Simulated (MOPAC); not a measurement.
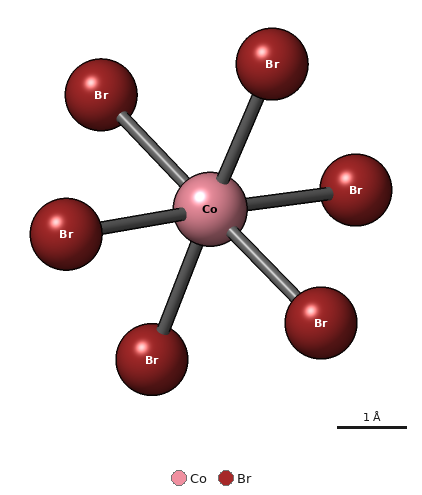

Figure 1. The starting structure (ball-and-stick view, seen at a tilt). Sticks mark near contacts. Bond lengths as drawn: Br–Co 2.69 to 2.82 Å.

**Geometry relaxation, with input and output: CoBr6 (charge −4) (part 1 of 2)**

The run: geometry relaxation of CoBr6, charge −4, multiplicity 2. Method and program: PM6-ORG, unrestricted, dispersion built in (MOPAC 23.2.5).

The atoms were displaced at random from an optimised geometry.

### Input file (calc.mop)
```
PM6-ORG CYCLES=300 GNORM=0.1 DOUBLET CHARGE=-4 UHF AUX(PRECISION=6) THREADS=1
Br6Co optimise

Co    -0.010781 +1    -0.013119 +1    -0.018826 +1
Br    -0.004311 +1     0.012578 +1     2.800232 +1
Br     0.012526 +1     0.050644 +1    -2.789861 +1
Br     2.723259 +1     0.003686 +1     0.058760 +1
Br    -2.750233 +1    -0.034297 +1    -0.058938 +1
Br     0.030466 +1     2.721122 +1     0.029158 +1
Br     0.013762 +1    -2.698641 +1    -0.024151 +1
```

Hardware: 1 thread of Arm Neoverse N1, 98 GiB of memory available, shared host.

Command:
```bash
mopac calc.mop
```

### Log
```
MOPAC v23.2.5
PM6-ORG CALCULATION RESULTS

 *  PM6-ORG    - The PM6-ORG Hamiltonian to be used
 *  DOUBLET    - SPIN STATE DEFINED AS A DOUBLET
 *  UHF        - UNRESTRICTED HARTREE-FOCK CALCULATION
 *
 *
 *
 *                 CHARGE ON SYSTEM = -4
 *
 *
 *
 *  THREADS=1  - MULTI-THREADING NOT USED
 *  CYCLES=    - DO A MAXIMUM OF 300 STEPS
 *  GNORM      - EXIT WHEN GRADIENT NORM DROPS BELOW 0.100
 *  AUX        - OUTPUT AUXILIARY INFORMATION
PM6-ORG CYCLES=300 GNORM=0.1 DOUBLET CHARGE=-4 UHF AUX(PRECISION=6) THREADS=1
 Br6Co optimise

   ATOM   CHEMICAL          X               Y               Z
  NUMBER   SYMBOL      (ANGSTROMS)     (ANGSTROMS)     (ANGSTROMS)

     1      Co         -0.01078100  *  -0.01311900  *  -0.01882600  *
     2      Br         -0.00431100  *   0.01257800  *   2.80023200  *
     3      Br          0.01252600  *   0.05064400  *  -2.78986100  *
     4      Br          2.72325900  *   0.00368600  *   0.05876000  *
     5      Br         -2.75023300  *  -0.03429700  *  -0.05893800  *
     6      Br          0.03046600  *   2.72112200  *   0.02915800  *
     7      Br          0.01376200  *  -2.69864100  *  -0.02415100  *

          CARTESIAN COORDINATES

    NO.       ATOM           X           Y           Z

     1        Co         -0.0108     -0.0131     -0.0188
     2        Br         -0.0043      0.0126      2.8002
     3        Br          0.0125      0.0506     -2.7899
     4        Br          2.7233      0.0037      0.0588
     5        Br         -2.7502     -0.0343     -0.0589
     6        Br          0.0305      2.7211      0.0292
     7        Br          0.0138     -2.6986     -0.0242

           Empirical Formula: Co Br6  =     7 atoms

      MOLECULAR POINT GROUP   :   Ci

 DOUBLET STATE CALCULATION

          UHF CALCULATION, NO. OF ALPHA ELECTRONS =   28
                           NO. OF BETA  ELECTRONS =   27

          Geometry optimization using EF

          DIAGONAL MATRIX USED AS START HESSIAN
```

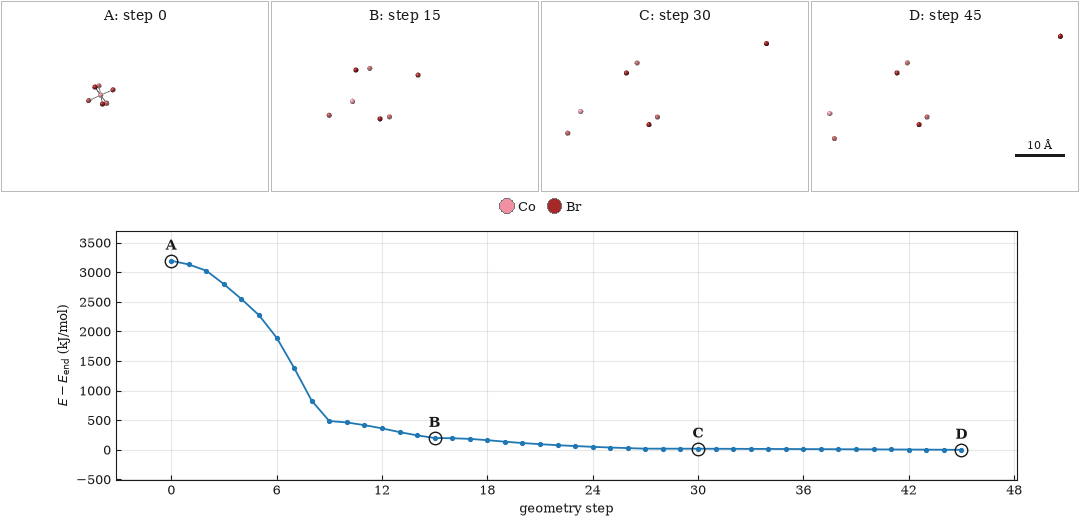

Figure 2. Frames of the relaxation (ball-and-stick view, seen at a tilt) above the curves, on which the letters mark them (steps are counted from 0).

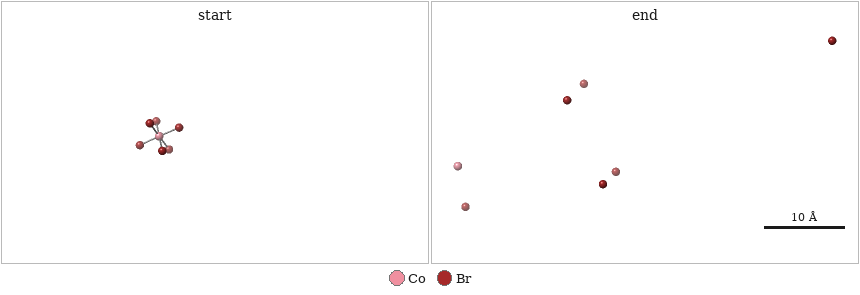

Figure 3. Before (left) and after (right) the relaxation, at one scale (ball-and-stick view, seen at a tilt). The atom that moves furthest after the best rigid fit is Br2 (30.84 Å). Largest moves by element: Br 30.84 Å, Co 17.05 Å. Among the contacts that change: Co1–Br2 2.819 → 50.481 Å, Co1–Br6 2.735 → 20.290 Å, Co1–Br4 2.735 → 20.002 Å, Co1–Br5 2.740 → 19.805 Å. Bonds break: Co1–Br2 (2.82 → 50.48 Å), Co1–Br3 (2.77 → 6.86 Å), Co1–Br4 (2.74 → 20.00 Å), Co1–Br5 (2.74 → 19.80 Å). Over 45 geometry steps the energy falls by 3195.5 kJ/mol. The largest force component goes from 1.8 to 0.017 eV/Å. (Atoms are counted from 1 in the order of the input.)

```
 CYCLE:     1 TIME:   0.090 TIME LEFT:  2.00D  GRAD.:    76.877 HEAT:  581.6814
 CYCLE:     2 TIME:   0.031 TIME LEFT:  2.00D  GRAD.:    84.868 HEAT:  566.6561
 CYCLE:     3 TIME:   0.031 TIME LEFT:  2.00D  GRAD.:    99.423 HEAT:  541.4240
 CYCLE:     4 TIME:   0.035 TIME LEFT:  2.00D  GRAD.:   115.859 HEAT:  487.1324
 CYCLE:     5 TIME:   0.031 TIME LEFT:  2.00D  GRAD.:   135.089 HEAT:  426.8815
 CYCLE:     6 TIME:   0.027 TIME LEFT:  2.00D  GRAD.:   124.677 HEAT:  361.5740
 CYCLE:     7 TIME:   0.027 TIME LEFT:  2.00D  GRAD.:   121.113 HEAT:  271.3856
 CYCLE:     8 TIME:   0.035 TIME LEFT:  2.00D  GRAD.:   103.902 HEAT:  148.8029
 CYCLE:     9 TIME:   0.023 TIME LEFT:  2.00D  GRAD.:    62.635 HEAT:  16.40461
 CYCLE:    10 TIME:   0.020 TIME LEFT:  2.00D  GRAD.:    23.747 HEAT: -65.74092
 CYCLE:    11 TIME:   0.023 TIME LEFT:  2.00D  GRAD.:    21.265 HEAT: -71.47021
 CYCLE:    12 TIME:   0.023 TIME LEFT:  2.00D  GRAD.:    17.187 HEAT: -82.26592
 CYCLE:    13 TIME:   0.020 TIME LEFT:  2.00D  GRAD.:    13.920 HEAT: -95.34711
 CYCLE:    14 TIME:   0.020 TIME LEFT:  2.00D  GRAD.:    12.255 HEAT: -110.4022
 CYCLE:    15 TIME:   0.023 TIME LEFT:  2.00D  GRAD.:     7.935 HEAT: -123.5407
 CYCLE:    16 TIME:   0.020 TIME LEFT:  2.00D  GRAD.:     5.754 HEAT: -134.2836
 CYCLE:    17 TIME:   0.023 TIME LEFT:  2.00D  GRAD.:     5.619 HEAT: -135.1788
 CYCLE:    18 TIME:   0.020 TIME LEFT:  2.00D  GRAD.:     5.129 HEAT: -137.8709
 CYCLE:    19 TIME:   0.020 TIME LEFT:  2.00D  GRAD.:     4.223 HEAT: -142.9867
 CYCLE:    20 TIME:   0.023 TIME LEFT:  2.00D  GRAD.:     3.569 HEAT: -149.2203
 CYCLE:    21 TIME:   0.020 TIME LEFT:  2.00D  GRAD.:     2.762 HEAT: -154.6208
 CYCLE:    22 TIME:   0.020 TIME LEFT:  2.00D  GRAD.:     2.247 HEAT: -159.2517
 CYCLE:    23 TIME:   0.020 TIME LEFT:  2.00D  GRAD.:     1.843 HEAT: -163.2879
 CYCLE:    24 TIME:   0.020 TIME LEFT:  2.00D  GRAD.:     1.543 HEAT: -166.8179
 CYCLE:    25 TIME:   0.023 TIME LEFT:  2.00D  GRAD.:     1.279 HEAT: -169.9306
 CYCLE:    26 TIME:   0.020 TIME LEFT:  2.00D  GRAD.:     1.088 HEAT: -172.6937
 CYCLE:    27 TIME:   0.020 TIME LEFT:  2.00D  GRAD.:     0.915 HEAT: -175.1529
 CYCLE:    28 TIME:   0.027 TIME LEFT:  2.00D  GRAD.:     1.022 HEAT: -177.3213
 CYCLE:    29 TIME:   0.031 TIME LEFT:  2.00D  GRAD.:     0.988 HEAT: -177.3429
 CYCLE:    30 TIME:   0.027 TIME LEFT:  2.00D  GRAD.:     0.908 HEAT: -177.4042
 CYCLE:    31 TIME:   0.020 TIME LEFT:  2.00D  GRAD.:     0.818 HEAT: -177.5231
 CYCLE:    32 TIME:   0.023 TIME LEFT:  2.00D  GRAD.:     0.762 HEAT: -177.7541
 CYCLE:    33 TIME:   0.020 TIME LEFT:  2.00D  GRAD.:     0.743 HEAT: -177.9899
 CYCLE:    34 TIME:   0.020 TIME LEFT:  2.00D  GRAD.:     0.730 HEAT: -178.2361
 CYCLE:    35 TIME:   0.020 TIME LEFT:  2.00D  GRAD.:     0.718 HEAT: -178.4932
 CYCLE:    36 TIME:   0.020 TIME LEFT:  2.00D  GRAD.:     0.705 HEAT: -178.7613
 CYCLE:    37 TIME:   0.020 TIME LEFT:  2.00D  GRAD.:     0.692 HEAT: -179.0406
 CYCLE:    38 TIME:   0.020 TIME LEFT:  2.00D  GRAD.:     0.678 HEAT: -179.3313
 CYCLE:    39 TIME:   0.020 TIME LEFT:  2.00D  GRAD.:     0.664 HEAT: -179.6335
 CYCLE:    40 TIME:   0.020 TIME LEFT:  2.00D  GRAD.:     0.650 HEAT: -179.9471
 CYCLE:    41 TIME:   0.023 TIME LEFT:  2.00D  GRAD.:     0.635 HEAT: -180.2726
 CYCLE:    42 TIME:   0.023 TIME LEFT:  2.00D  GRAD.:     0.619 HEAT: -180.6096
 CYCLE:    43 TIME:   0.020 TIME LEFT:  2.00D  GRAD.:     0.603 HEAT: -180.9580
 CYCLE:    44 TIME:   0.020 TIME LEFT:  2.00D  GRAD.:     0.586 HEAT: -181.3174
 CYCLE:    45 TIME:   0.020 TIME LEFT:  2.00D  GRAD.:     0.568 HEAT: -181.6875
 CYCLE:    46 TIME:   0.020 TIME LEFT:  2.00D  GRAD.:     0.550 HEAT: -182.0676

     TRUST RADIUS NOW LESS THAN  0.00010 OPTIMIZATION TERMINATING
      THE GEOMETRY MAY NOT BE COMPLETELY OPTIMIZED
      (TO CONTINUE, ADD 'LET DDMIN=0.0' TO THE KEYWORD LINE)

 -------------------------------------------------------------------------------
 PM6-ORG CYCLES=300 GNORM=0.1 DOUBLET CHARGE=-4 UHF AUX(PRECISION=6) THREADS=1
 Br6Co optimise

     GEOMETRY OPTIMISED USING EIGENVECTOR FOLLOWING (EF).
     SCF FIELD WAS ACHIEVED

                              PM6-ORG CALCULATION

          FINAL HEAT OF FORMATION =       -182.06760 KCAL/MOL =    -761.77083 KJ/MOL

          COSMO AREA              =        424.23 SQUARE ANGSTROMS
          COSMO VOLUME            =        311.59 CUBIC ANGSTROMS

          GRADIENT NORM           =          0.54475          =       0.20590 PER ATOM
          IONIZATION POTENTIAL    =          2.135209 EV
          ALPHA SOMO LUMO (EV)    =         -2.135 -0.392
          BETA  SOMO LUMO (EV)    =         -2.135 -0.437
          NO. OF ALPHA ELECTRONS  =         28
          NO. OF BETA  ELECTRONS  =         27
          MOLECULAR WEIGHT        =        538.3572         POINT GROUP:  C1

          MOLECULAR DIMENSIONS (Angstroms)

            Atom       Atom       Distance
           Br     3   Br     2    52.31510
           Br     5   Br     4    18.47597
           Br     7   Br     6    14.58903

          SCF CALCULATIONS        =         50

          WALL-CLOCK TIME         =      1.203 SECONDS
          COMPUTATION TIME        =      1.195 SECONDS

   ATOM   CHEMICAL          X               Y               Z
  NUMBER   SYMBOL      (ANGSTROMS)     (ANGSTROMS)     (ANGSTROMS)

     1      Co         -0.21661639  *  -4.05305521  * -16.94100387  *
     2      Br          0.15025101  *   1.10927947  *  33.27417828  *
     3      Br          0.26817321  *   2.46342616  * -19.02325742  *
     4      Br          9.04215390  *   0.05892072  *   0.30621683  *
     5      Br         -9.43328597  *  -0.01054765  *   0.11598234  *
     6      Br          0.10222869  *   7.24965370  *  -0.09362692  *
     7      Br          0.07272110  *  -7.34611348  *  -0.03140243  *

                             CARTESIAN COORDINATES

   1   Co       -0.216616388    -4.053055207   -16.941003867
   2   Br        0.150251006     1.109279475    33.274178278
   3   Br        0.268173209     2.463426162   -19.023257420
   4   Br        9.042153898     0.058920724     0.306216833
   5   Br       -9.433285969    -0.010547650     0.115982337
   6   Br        0.102228693     7.249653698    -0.093626919
   7   Br        0.072721103    -7.346113483    -0.031402426

           Empirical Formula: Co Br6  =     7 atoms

      MOLECULAR POINT GROUP   :   C1

          ALPHA EIGENVALUES
 -36.48929 -36.46159 -32.47248 -30.68143 -26.41652 -26.08844 -10.06810 -10.04040
  -8.43530  -8.43530  -8.40760  -8.40760  -7.91412  -7.57367  -7.57367  -7.24559
  -7.24559  -6.05129  -4.41852  -4.41835  -2.98743  -2.98743  -2.98743  -2.98743
  -2.98743  -2.13521  -2.13521  -2.13521  -0.39202  -0.06394  50.87563  50.87564
  50.87564  84.79693  84.82463  84.87076  84.87076  84.89846  84.89846  84.92086
  84.97712  84.97712  85.09286  85.09286  85.12056  85.12056  85.14633  85.14633
  85.24893  85.30520  85.30520  85.47441  85.47441  88.81336  88.88714  88.88729
  89.10936  89.10936  94.42054  94.42054  94.42054  94.42054  94.42054

           BETA EIGENVALUES
 -36.44456 -36.11648 -30.68143 -26.46125 -26.43355 -22.44444 -10.02337  -9.69529
  -8.39057  -8.39057  -8.06249  -8.06249  -7.91412  -7.61840  -7.61840  -7.59070
  -7.59070  -3.60162  -3.60145  -2.98743  -2.98743  -2.98743  -2.98743  -2.98743
  -2.13521  -2.13521  -2.13521  -0.43675  -0.40905   3.58006  50.87563  50.87564
  50.87564  84.84165  84.87613  84.90383  84.91549  84.91549  84.93239  84.93239
  84.96010  84.96010  85.10160  85.10160  85.12931  85.12931  85.13759  85.13759
  85.16973  85.24357  85.24357  85.46567  85.46567  88.89257  88.94877  88.94892
  89.11811  89.11811  94.42054  94.42054  94.42054  94.42054  94.42054

              NET ATOMIC CHARGES AND DIPOLE CONTRIBUTIONS

  ATOM NO.   TYPE          CHARGE      No. of ELECS.   s-Pop       p-Pop       d-Pop
    1         Co          -3.000000       12.0000     2.00000     0.00000    10.00000
    2         Br          -1.000000        8.0000     2.00000     6.00000     0.00000
    3         Br          -0.000000        7.0000     2.00000     5.00000     0.00000
    4         Br          -0.000000        7.0000     2.00000     5.00000     0.00000
    5         Br          -0.000000        7.0000     2.00000     5.00000     0.00000
    6         Br          -0.000000        7.0000     2.00000     5.00000     0.00000
    7         Br          -0.000000        7.0000     2.00000     5.00000     0.00000
 DIPOLE           X         Y         Z       TOTAL
 POINT-CHG.     2.521    54.601    90.146   105.422
 HYBRID        -0.000    -0.000     0.000     0.000
 SUM            2.521    54.601    90.146   105.422

          ATOMIC ORBITAL ELECTRON POPULATIONS

     Atom    s        px        py        pz      x^2-y^2     xz        z^2       yz        xy
    1 Co   2.00000   0.00000   0.00000   0.00000   2.00000   2.00000   2.00000   2.00000   2.00000
    2 Br   2.00000   2.00000   2.00000   2.00000   0.00000   0.00000   0.00000   0.00000   0.00000
    3 Br   2.00000   1.99973   1.99102   1.00924   0.00000   0.00000   0.00000   0.00000   0.00000
    4 Br   2.00000   1.00343   1.99909   1.99748   0.00000   0.00000   0.00000   0.00000   0.00000
    5 Br   2.00000   1.00180   1.99964   1.99856   0.00000   0.00000   0.00000   0.00000   0.00000
    6 Br   2.00000   1.99970   1.00041   1.99989   0.00000   0.00000   0.00000   0.00000   0.00000
    7 Br   2.00000   1.99987   1.00145   1.99868   0.00000   0.00000   0.00000   0.00000   0.00000

                    (SZ)    =    0.500000
                    (S**2)  =    2.750000

          ATOMIC ORBITAL SPIN POPULATIONS

    Atom   Total    s     px     py     pz   x^2-y^2  xz     z^2    yz     xy
         Atomic
    1 Co  0.0000  0.000  0.000  0.000 -0.000  0.000  0.000  0.000  0.000  0.000
    2 Br  0.0000  0.000  0.000  0.000 -0.000  0.000  0.000  0.000  0.000  0.000
    3 Br  1.0000 -0.000  0.000  0.009  0.991  0.000  0.000  0.000  0.000  0.000
    4 Br  1.0000 -0.000  0.997  0.001  0.003  0.000  0.000  0.000  0.000  0.000
    5 Br -1.0000  0.000 -0.998 -0.000 -0.001 -0.000 -0.000 -0.000 -0.000 -0.000
    6 Br  1.0000 -0.000  0.000  1.000  0.000  0.000  0.000  0.000  0.000  0.000
    7 Br -1.0000  0.000 -0.000 -0.999 -0.001 -0.000 -0.000 -0.000 -0.000 -0.000

 *                    *
 * JOB ENDED NORMALLY *
 *                    *

 TOTAL JOB TIME:             1.21 SECONDS

 == MOPAC DONE ==
```

### Trajectory as extended XYZ (Å, eV, eV/Å), 30 of the 46 frames kept, from step=0 to step=45
```
7
Properties=species:S:1:pos:R:3:forces:R:3 step=0 energy=25.22409
Co   -0.0108   -0.0131   -0.0188    0.0002  -0.0688  -0.1464
Br   -0.0043    0.0126    2.8002   -0.0121  -0.0047   1.7731
Br    0.0125    0.0506   -2.7899    0.0022   0.0155  -1.6468
Br    2.7233    0.0037    0.0588    1.1787  -0.0024   0.0290
Br   -2.7502   -0.0343   -0.0589   -1.1737   0.0030  -0.0171
Br    0.0305    2.7211    0.0292   -0.0043   1.1380   0.0156
Br    0.0138   -2.6986   -0.0242    0.0089  -1.0807  -0.0075
7
Properties=species:S:1:pos:R:3:forces:R:3 step=2 energy=23.47837
Co   -0.0114   -0.0232   -0.0543   -0.0375  -0.1812  -0.3791
Br   -0.0042    0.0126    3.1230    0.0015   0.0196   2.3880
Br    0.0123    0.0528   -3.0835    0.0106   0.0420  -2.0766
Br    2.7992    0.0034    0.0619    1.4250   0.0068   0.0476
Br   -2.8260   -0.0343   -0.0612   -1.4251  -0.0007  -0.0159
Br    0.0305    2.8446    0.0314    0.0121   1.5267   0.0350
Br    0.0143   -2.8153   -0.0260    0.0133  -1.4132   0.0011
7
Properties=species:S:1:pos:R:3:forces:R:3 step=3 energy=21.12406
Co   -0.0138   -0.0418   -0.1082   -0.0743  -0.3130  -0.8483
Br   -0.0037    0.0142    3.4410    0.0069   0.0447   2.8296
Br    0.0123    0.0566   -3.3603    0.0151   0.0609  -2.1602
Br    2.9036    0.0035    0.0663    1.6422   0.0206   0.0754
Br   -2.9305   -0.0345   -0.0634   -1.6309   0.0028   0.0019
Br    0.0312    3.0033    0.0351    0.0243   1.8743   0.0742
Br    0.0151   -2.9633   -0.0267    0.0167  -1.6903   0.0274
```
